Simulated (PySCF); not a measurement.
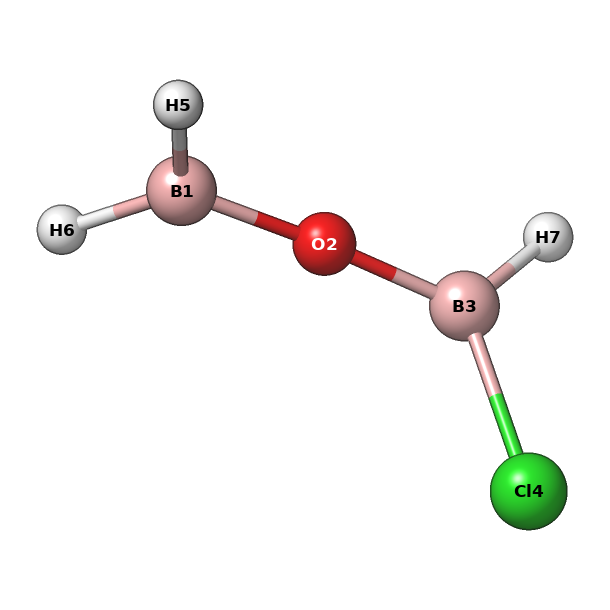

Computed geometry: PBE0-D3(BJ)/def2-SVP optimisation. No frequency run is at hand to confirm it as a minimum. Level of theory: B3LYP/cc-pVTZ indirect spin-spin coupling, non-relativistic, gas phase (PySCF 2.14.0). Isotopes: 11B, 1H, 17O.

Give the spin–spin coupling constants of these pairs, with the number of bonds between them: B1/H5, B1/H6, B3/H7, O2/H5, B3/H5.

```
  pair  bonds apart  J (Hz)
B1, H5            1   152.0
B1, H6            1   151.5
B3, H7            1   194.8
O2, H5            2    −4.8
B3, H5            3     0.8
```

Run time: the B3LYP/cc-pVTZ indirect spin-spin coupling run behind this took 15 s of wall time on one thread of Arm Neoverse V1. Shared host.
